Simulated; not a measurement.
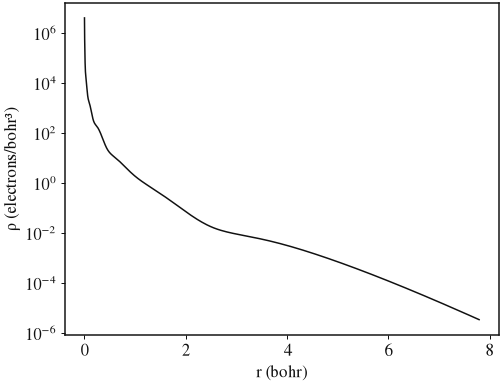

System: the californium ion Cf³⁺, configuration [Rn] 5f7 7p2. Theory: scalar-relativistic Kohn-Sham, PBE, spin-unpolarised, spherical densities, finite nucleus (computed with the in-house radial solver).

The plot shows the electron density ρ(r) on a logarithmic scale.

What does the plot show?

Answer. The density falls from 4.0×10⁶ electrons/bohr³ at the inner end (r = 0.00051 bohr) to 0.001 at r = 4.78 bohr, a common measure of the size of an atom or ion. The highest occupied orbital, 7p (⟨r⟩ = 3.44 bohr, −21.3 eV), is also the most diffuse and sets the fall-off far out: over the last part drawn ln ρ falls by 2.0 per bohr, against 2√(−2ε) = 2.5 for the pure exponential. The steps in the slope mark the shells; the radial density has its minima at 0.016, 0.068 and 0.19 bohr.

Time and hardware: the run behind this took 0.17 s on one thread (processor not recorded).
